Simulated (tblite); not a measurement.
## Geometry relaxation, with input and output: C3H11AsSSi2 (part 2 of 4)

Continued. System: C3H11AsSSi2. Method: GFN2-xTB geometry optimisation, gas phase (tblite 0.8.0). It belongs to a series of runs on one base structure; here: H on Si replaced by vinyl.

Geometry of the input (Å):
```
C  2.9798  -0.8450  0.3912
C  2.3555  -0.3351  -0.6907
Si 1.6487  1.3573  -0.6565
S  0.1510  1.5299  0.8769
Si -1.2788  0.2950  -0.1467
C  -2.9806  0.6197  0.5457
As -0.7589  -1.9439  0.1363
H  3.3902  -1.8403  0.3649
H  3.0671  -0.2676  1.3081
H  2.2720  -0.9360  -1.5798
H  2.7112  2.3252  -0.3908
H  1.0440  1.6651  -1.9689
H  -1.2988  0.6221  -1.5785
H  -3.2293  1.6899  0.4098
H  -3.7231  -0.0013  0.0220
H  -2.9839  0.3734  1.6418
H  -2.1774  -2.3913  -0.3372
H  -1.1975  -1.9110  1.6407
```

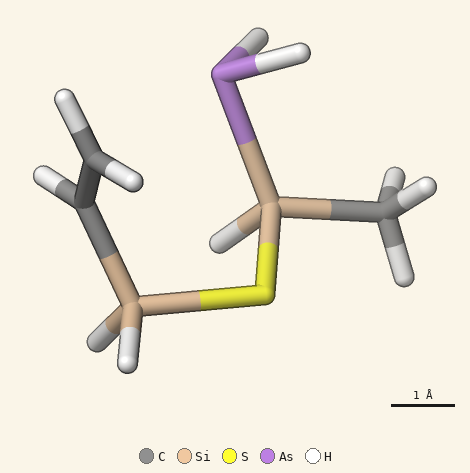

Fig. 1: The geometry at step 41 of the log (stick view, seen at a tilt).

**Trajectory as extended XYZ, continued**
```
18
Properties=species:S:1:pos:R:3:forces:R:3 step=26 energy=-574.41138
C     2.9689   -0.8916    0.3908   -0.0010   0.0030   0.0050
C     2.3878   -0.3364   -0.6624   -0.0080  -0.0240  -0.0030
Si    1.7223    1.4245   -0.7083    0.0090  -0.0010   0.0060
S     0.0830    1.6247    0.6544   -0.0030   0.0510   0.0340
Si   -1.3572    0.2231   -0.1724   -0.0250   0.0180  -0.0210
C    -3.0396    0.6721    0.5982    0.0280  -0.0120  -0.0130
As   -0.6807   -1.9957    0.1163   -0.0060  -0.0130   0.0100
H     3.3131   -1.9143    0.3923    0.0330  -0.0290  -0.0100
H     3.1365   -0.3380    1.2994   -0.0230   0.0250   0.0540
H     2.2702   -0.9362   -1.5582   -0.0430  -0.0320  -0.0200
H     2.6594    2.4248   -0.2293    0.0480   0.0130   0.0350
H     1.2465    1.7007   -2.0616   -0.0360   0.0230  -0.0290
H    -1.3933    0.5654   -1.6055   -0.0330  -0.0120  -0.0460
H    -3.2889    1.7212    0.4709    0.0400  -0.0030  -0.0150
H    -3.8213    0.0810    0.1280   -0.0060  -0.0090   0.0430
H    -3.0471    0.4618    1.6647   -0.0080  -0.0170  -0.0020
H    -2.0526   -2.4676   -0.2815    0.0140  -0.0060   0.0010
H    -1.1157   -2.0134    1.5523    0.0200   0.0250  -0.0270
18
Properties=species:S:1:pos:R:3:forces:R:3 step=28 energy=-574.41346
C     2.9688   -0.8933    0.3923   -0.0410   0.0230  -0.0210
C     2.3848   -0.3342   -0.6583   -0.0150  -0.0380   0.0090
Si    1.7254    1.4314   -0.7076    0.0140  -0.0790   0.0390
S     0.0742    1.6299    0.6431    0.0000   0.0520   0.0060
Si   -1.3650    0.2207   -0.1780    0.0310   0.0120  -0.0550
C    -3.0402    0.6736    0.6006    0.0230  -0.0150  -0.0070
As   -0.6699   -1.9929    0.1097   -0.0720  -0.0230   0.0390
H     3.3134   -1.9168    0.3909    0.0130   0.0030  -0.0080
H     3.1321   -0.3418    1.3039    0.0030   0.0130   0.0290
H     2.2570   -0.9336   -1.5545   -0.0110  -0.0150   0.0050
H     2.6675    2.4219   -0.2176    0.0330   0.0180   0.0310
H     1.2639    1.7019   -2.0663   -0.0420   0.0400  -0.0330
H    -1.4150    0.5535   -1.6147   -0.0200  -0.0050  -0.0170
H    -3.2832    1.7228    0.4711    0.0210   0.0290  -0.0130
H    -3.8280    0.0854    0.1403   -0.0350  -0.0310  -0.0020
H    -3.0452    0.4654    1.6661    0.0100  -0.0140   0.0510
H    -2.0438   -2.4745   -0.2802    0.0470   0.0010  -0.0050
H    -1.1057   -2.0132    1.5475    0.0410   0.0270  -0.0450
18
Properties=species:S:1:pos:R:3:forces:R:3 step=31 energy=-574.41597
C     2.9660   -0.8932    0.3943   -0.0240  -0.0090   0.0200
C     2.3771   -0.3360   -0.6542   -0.0350  -0.0190   0.0050
Si    1.7279    1.4327   -0.7031   -0.0010  -0.0070  -0.0040
S     0.0675    1.6380    0.6372   -0.0100   0.0200  -0.0450
Si   -1.3669    0.2206   -0.1892    0.0220   0.0010  -0.0050
C    -3.0374    0.6717    0.6018   -0.0090  -0.0080   0.0140
As   -0.6656   -1.9907    0.1054    0.0140  -0.0030  -0.0200
H     3.3195   -1.9147    0.3888   -0.0170   0.0280   0.0060
H     3.1232   -0.3438    1.3100    0.0220  -0.0040  -0.0280
H     2.2401   -0.9338   -1.5499    0.0250  -0.0220   0.0060
H     2.6817    2.4152   -0.2068   -0.0310  -0.0330   0.0010
H     1.2696    1.7066   -2.0676   -0.0050   0.0300   0.0520
H    -1.4379    0.5427   -1.6273    0.0050   0.0150  -0.0120
H    -3.2720    1.7237    0.4683   -0.0030  -0.0180   0.0100
H    -3.8338    0.0851    0.1517    0.0050   0.0020  -0.0130
H    -3.0395    0.4655    1.6692    0.0340   0.0140   0.0060
H    -2.0337   -2.4785   -0.2796   -0.0080  -0.0110  -0.0150
H    -1.0945   -2.0048    1.5395    0.0160   0.0240   0.0230
18
Properties=species:S:1:pos:R:3:forces:R:3 step=34 energy=-574.41812
C     2.9577   -0.8951    0.3981    0.0200  -0.0100   0.0050
C     2.3660   -0.3414   -0.6497   -0.0130   0.0130  -0.0110
Si    1.7320    1.4306   -0.7008   -0.0440   0.0370  -0.0110
S     0.0572    1.6532    0.6163   -0.0290   0.0030  -0.0200
Si   -1.3680    0.2204   -0.1999   -0.0710  -0.0090   0.0230
C    -3.0373    0.6694    0.6060    0.0360   0.0020  -0.0200
As   -0.6593   -1.9898    0.0984    0.0480   0.0170  -0.0170
H     3.3171   -1.9123    0.3887   -0.0100  -0.0530   0.0160
H     3.1243   -0.3465    1.3109    0.0030   0.0310   0.0110
H     2.2328   -0.9397   -1.5448    0.0030  -0.0340  -0.0090
H     2.6841    2.4076   -0.1922   -0.0140  -0.0330   0.0020
H     1.2795    1.7192   -2.0631    0.0100   0.0190   0.0230
H    -1.4569    0.5353   -1.6396    0.0160   0.0160   0.0070
H    -3.2650    1.7232    0.4693   -0.0160  -0.0350   0.0180
H    -3.8415    0.0867    0.1607    0.0580   0.0200   0.0280
H    -3.0297    0.4704    1.6760    0.0230   0.0020  -0.0510
H    -2.0237   -2.4877   -0.2820   -0.0270  -0.0010  -0.0030
H    -1.0780   -1.9971    1.5360    0.0060   0.0170   0.0100
18
Properties=species:S:1:pos:R:3:forces:R:3 step=36 energy=-574.41959
C     2.9516   -0.8979    0.4017    0.0260   0.0050  -0.0220
C     2.3562   -0.3441   -0.6449    0.0250   0.0030  -0.0030
Si    1.7335    1.4327   -0.6993   -0.0400  -0.0160   0.0150
S     0.0429    1.6673    0.5917   -0.0490  -0.0060   0.0060
Si   -1.3764    0.2177   -0.2088   -0.0220  -0.0130  -0.0150
C    -3.0364    0.6692    0.6097    0.0320   0.0140  -0.0200
As   -0.6478   -1.9876    0.0899   -0.0090   0.0210   0.0070
H     3.3115   -1.9153    0.3894   -0.0200  -0.0440   0.0220
H     3.1266   -0.3486    1.3128   -0.0120   0.0250   0.0030
H     2.2249   -0.9446   -1.5398   -0.0150  -0.0130   0.0090
H     2.6854    2.3995   -0.1757    0.0090  -0.0130   0.0140
H     1.2980    1.7310   -2.0613    0.0000   0.0230  -0.0410
H    -1.4779    0.5264   -1.6506    0.0190   0.0120   0.0280
H    -3.2611    1.7223    0.4727   -0.0210   0.0170   0.0060
H    -3.8472    0.0916    0.1731    0.0330  -0.0170   0.0200
H    -3.0198    0.4770    1.6797    0.0200  -0.0240  -0.0170
H    -2.0131   -2.4984   -0.2839    0.0110   0.0160   0.0140
H    -1.0597   -1.9919    1.5321    0.0130   0.0100  -0.0260
18
Properties=species:S:1:pos:R:3:forces:R:3 step=39 energy=-574.42156
C     2.9483   -0.9007    0.4041    0.0020   0.0020   0.0040
C     2.3467   -0.3476   -0.6399    0.0270  -0.0130  -0.0010
Si    1.7284    1.4330   -0.6953    0.0090  -0.0260  -0.0110
S     0.0181    1.6822    0.5648   -0.0150  -0.0050   0.0230
Si   -1.3871    0.2129   -0.2224    0.0620   0.0110  -0.0190
C    -3.0311    0.6708    0.6118   -0.0390   0.0130   0.0200
As   -0.6356   -1.9812    0.0798   -0.0160  -0.0040  -0.0110
H     3.3026   -1.9223    0.3940   -0.0300   0.0310   0.0210
H     3.1260   -0.3474    1.3139   -0.0020  -0.0100  -0.0290
H     2.2117   -0.9526   -1.5319   -0.0260   0.0110   0.0120
H     2.6889    2.3840   -0.1552   -0.0150  -0.0190   0.0150
H     1.3179    1.7489   -2.0623    0.0080   0.0020  -0.0250
H    -1.5002    0.5183   -1.6609    0.0150   0.0140  -0.0230
H    -3.2584    1.7230    0.4770   -0.0110   0.0370  -0.0040
H    -3.8477    0.0934    0.1902   -0.0220  -0.0460  -0.0110
H    -3.0019    0.4802    1.6809    0.0260  -0.0240   0.0260
H    -1.9993   -2.5073   -0.2841    0.0220   0.0210   0.0240
H    -1.0361   -1.9813    1.5240    0.0050   0.0050  -0.0120
18
Properties=species:S:1:pos:R:3:forces:R:3 step=41 energy=-574.42244
C     2.9479   -0.9009    0.4045   -0.0150   0.0020   0.0110
C     2.3445   -0.3507   -0.6395   -0.0030   0.0080  -0.0110
Si    1.7246    1.4296   -0.6943    0.0100   0.0070  -0.0230
S     0.0100    1.6864    0.5610    0.0390  -0.0010   0.0180
Si   -1.3854    0.2132   -0.2278   -0.0030   0.0270   0.0040
C    -3.0288    0.6707    0.6118   -0.0230  -0.0100   0.0080
As   -0.6343   -1.9789    0.0764    0.0230  -0.0080  -0.0150
H     3.2993   -1.9228    0.3984   -0.0140   0.0130   0.0170
H     3.1244   -0.3449    1.3119    0.0110   0.0010  -0.0050
H     2.2066   -0.9579   -1.5290   -0.0250   0.0050  -0.0050
H     2.6888    2.3752   -0.1500   -0.0240  -0.0210   0.0130
H     1.3166    1.7569   -2.0612    0.0190  -0.0180   0.0020
H    -1.5009    0.5207   -1.6646    0.0130   0.0130  -0.0410
H    -3.2582    1.7238    0.4777   -0.0090  -0.0140   0.0070
H    -3.8448    0.0885    0.1935   -0.0110  -0.0150   0.0000
H    -2.9923    0.4770    1.6809    0.0160  -0.0030   0.0010
H    -1.9964   -2.5059   -0.2824   -0.0060   0.0120   0.0190
H    -1.0302   -1.9736    1.5209    0.0010   0.0020   0.0000
18
Properties=species:S:1:pos:R:3:forces:R:3 step=44 energy=-574.42363
C     2.9445   -0.9003    0.4056   -0.0200   0.0100  -0.0090
C     2.3424   -0.3531   -0.6407   -0.0310   0.0050  -0.0010
Si    1.7217    1.4264   -0.6968   -0.0030   0.0080   0.0090
S     0.0082    1.6905    0.5604    0.0470  -0.0150  -0.0080
Si   -1.3841    0.2180   -0.2340   -0.0410   0.0080  -0.0190
C    -3.0294    0.6691    0.6125    0.0410  -0.0310  -0.0240
As   -0.6298   -1.9774    0.0709    0.0000   0.0360   0.0050
H     3.2922   -1.9223    0.4066   -0.0040  -0.0230   0.0020
H     3.1253   -0.3413    1.3092    0.0110   0.0270   0.0180
H     2.1970   -0.9628   -1.5270   -0.0130  -0.0070  -0.0080
H     2.6847    2.3633   -0.1412    0.0120   0.0150   0.0190
H     1.3190    1.7622   -2.0620    0.0120  -0.0210  -0.0120
H    -1.4981    0.5259   -1.6743    0.0130   0.0050   0.0170
H    -3.2612    1.7225    0.4802   -0.0210  -0.0500   0.0150
H    -3.8437    0.0805    0.1976    0.0070   0.0190   0.0210
H    -2.9800    0.4728    1.6813   -0.0100   0.0090  -0.0180
H    -1.9943   -2.5020   -0.2770   -0.0170   0.0030   0.0030
H    -1.0234   -1.9657    1.5171    0.0170   0.0020  -0.0090
18
Properties=species:S:1:pos:R:3:forces:R:3 step=47 energy=-574.42519
C     2.9345   -0.9001    0.4087    0.0010  -0.0030   0.0090
C     2.3302   -0.3557   -0.6383   -0.0240  -0.0290   0.0180
Si    1.7195    1.4262   -0.6978    0.0440   0.0040   0.0060
S     0.0003    1.7000    0.5423   -0.0300  -0.0310  -0.0120
Si   -1.3930    0.2226   -0.2523    0.0510  -0.0150  -0.0090
C    -3.0265    0.6643    0.6142    0.0030  -0.0030   0.0040
As   -0.6164   -1.9665    0.0575   -0.0430   0.0340  -0.0130
H     3.2753   -1.9258    0.4184   -0.0210   0.0140  -0.0160
H     3.1286   -0.3354    1.3076   -0.0070   0.0150  -0.0240
H     2.1725   -0.9694   -1.5203   -0.0040  -0.0110   0.0090
H     2.6833    2.3432   -0.1137    0.0300   0.0420   0.0100
H     1.3448    1.7710   -2.0681    0.0040  -0.0150  -0.0130
H    -1.5107    0.5252   -1.6934    0.0050   0.0140   0.0250
H    -3.2668    1.7155    0.4880   -0.0180  -0.0020  -0.0060
H    -3.8473    0.0748    0.2162   -0.0040  -0.0150   0.0050
H    -2.9571    0.4726    1.6820   -0.0100  -0.0140   0.0060
H    -1.9831   -2.5030   -0.2689   -0.0030   0.0030  -0.0060
H    -0.9967   -1.9530    1.5061    0.0250   0.0120   0.0080
18
Properties=species:S:1:pos:R:3:forces:R:3 step=49 energy=-574.42624
C     2.9284   -0.8994    0.4107    0.0050  -0.0100   0.0100
C     2.3204   -0.3595   -0.6364   -0.0040  -0.0080   0.0070
Si    1.7215    1.4260   -0.6980    0.0450   0.0160  -0.0050
S    -0.0025    1.7007    0.5343   -0.0290  -0.0060  -0.0030
Si   -1.3936    0.2254   -0.2628    0.0230  -0.0040   0.0310
C    -3.0230    0.6594    0.6140   -0.0380   0.0160   0.0220
As   -0.6141   -1.9564    0.0497   -0.0120  -0.0280  -0.0210
H     3.2648   -1.9265    0.4244   -0.0170   0.0110  -0.0090
H     3.1297   -0.3289    1.3047   -0.0110   0.0030  -0.0300
H     2.1584   -0.9750   -1.5165   -0.0090  -0.0150   0.0190
H     2.6850    2.3354   -0.0990    0.0180   0.0300  -0.0100
H     1.3557    1.7731   -2.0715    0.0140  -0.0130   0.0120
H    -1.5129    0.5287   -1.7010   -0.0020   0.0240  -0.0110
H    -3.2724    1.7086    0.4918   -0.0020   0.0210  -0.0180
H    -3.8478    0.0692    0.2259    0.0070  -0.0390  -0.0100
H    -2.9453    0.4701    1.6816    0.0030  -0.0240   0.0110
H    -1.9799   -2.5011   -0.2643   -0.0120   0.0050  -0.0080
H    -0.9813   -1.9436    1.5009    0.0200   0.0210   0.0150
18
Properties=species:S:1:pos:R:3:forces:R:3 step=52 energy=-574.42754
C     2.9234   -0.8985    0.4118   -0.0080   0.0020  -0.0180
C     2.3129   -0.3641   -0.6362    0.0170   0.0290  -0.0120
Si    1.7283    1.4263   -0.6993   -0.0200   0.0090   0.0210
S     0.0003    1.6966    0.5358    0.0390   0.0360  -0.0070
Si   -1.3893    0.2301   -0.2664   -0.0620   0.0040   0.0020
C    -3.0228    0.6549    0.6139    0.0010  -0.0100  -0.0030
As   -0.6174   -1.9520    0.0427    0.0150  -0.0450   0.0050
H     3.2539   -1.9260    0.4299    0.0010  -0.0270   0.0100
H     3.1299   -0.3190    1.2974    0.0020  -0.0010   0.0110
H     2.1469   -0.9835   -1.5128   -0.0200  -0.0110   0.0200
H     2.6876    2.3360   -0.0922    0.0100   0.0110  -0.0290
H     1.3586    1.7693   -2.0731    0.0230  -0.0010   0.0190
H    -1.5033    0.5418   -1.7048   -0.0090   0.0130   0.0160
H    -3.2815    1.7025    0.4927    0.0030  -0.0080  -0.0050
H    -3.8435    0.0556    0.2289    0.0250  -0.0170  -0.0100
H    -2.9372    0.4615    1.6808   -0.0070   0.0000  -0.0020
H    -1.9855   -2.4934   -0.2600   -0.0300   0.0000  -0.0030
H    -0.9703   -1.9320    1.4993    0.0200   0.0150  -0.0150
18
Properties=species:S:1:pos:R:3:forces:R:3 step=54 energy=-574.42855
C     2.9173   -0.8988    0.4127   -0.0020   0.0050  -0.0060
C     2.3056   -0.3654   -0.6349    0.0230   0.0120  -0.0080
Si    1.7334    1.4291   -0.6978   -0.0280  -0.0120   0.0220
S    -0.0014    1.7003    0.5273    0.0260   0.0340  -0.0050
Si   -1.3940    0.2324   -0.2727   -0.0030  -0.0040  -0.0250
C    -3.0240    0.6516    0.6160    0.0310  -0.0270  -0.0160
As   -0.6145   -1.9514    0.0334   -0.0110   0.0000   0.0010
H     3.2414   -1.9286    0.4358   -0.0040  -0.0130   0.0150
H     3.1305   -0.3125    1.2921    0.0160  -0.0150   0.0260
H     2.1304   -0.9913   -1.5050   -0.0250   0.0090   0.0030
H     2.6922    2.3343   -0.0825    0.0040   0.0020  -0.0350
H     1.3744    1.7691   -2.0741    0.0180   0.0150   0.0030
H    -1.5064    0.5495   -1.7114   -0.0170   0.0040   0.0370
H    -3.2879    1.6981    0.4941   -0.0060  -0.0300   0.0080
H    -3.8407    0.0439    0.2359    0.0100   0.0020  -0.0040
H    -2.9268    0.4564    1.6816   -0.0250   0.0190  -0.0020
H    -1.9871   -2.4908   -0.2565   -0.0220  -0.0040   0.0130
H    -0.9511   -1.9197    1.4943    0.0130   0.0010  -0.0250
18
Properties=species:S:1:pos:R:3:forces:R:3 step=57 energy=-574.42989
C     2.9086   -0.9000    0.4153    0.0210  -0.0100   0.0320
C     2.2968   -0.3654   -0.6314   -0.0020  -0.0250   0.0190
Si    1.7377    1.4323   -0.6931    0.0240  -0.0070  -0.0300
S    -0.0086    1.7139    0.5055   -0.0480   0.0020   0.0080
Si   -1.4017    0.2328   -0.2860    0.0860   0.0090   0.0330
C    -3.0222    0.6449    0.6187   -0.0010  -0.0040   0.0050
As   -0.6087   -1.9484    0.0177   -0.0220   0.0160  -0.0390
H     3.2226   -1.9337    0.4448   -0.0170   0.0160   0.0060
H     3.1341   -0.3100    1.2900    0.0220  -0.0250   0.0070
H     2.1021   -0.9983   -1.4925   -0.0090   0.0290  -0.0140
H     2.6995    2.3291   -0.0691   -0.0060  -0.0040  -0.0270
H     1.4075    1.7749   -2.0755    0.0040   0.0230  -0.0060
H    -1.5248    0.5538   -1.7193   -0.0220   0.0110  -0.0170
H    -3.2945    1.6892    0.4979   -0.0030  -0.0160  -0.0050
H    -3.8396    0.0324    0.2492   -0.0020  -0.0110  -0.0060
H    -2.9143    0.4563    1.6844   -0.0170   0.0020   0.0030
H    -1.9855   -2.4930   -0.2503   -0.0050   0.0040   0.0320
H    -0.9178   -1.9043    1.4822   -0.0030  -0.0090  -0.0010
```

The GFN2-xTB geometry optimisation behind this (18 atoms in its input) took 1.2 s of wall time on one thread of Arm Neoverse V1, with a peak memory of 0.18 GiB. The host was shared, so the time is rough.
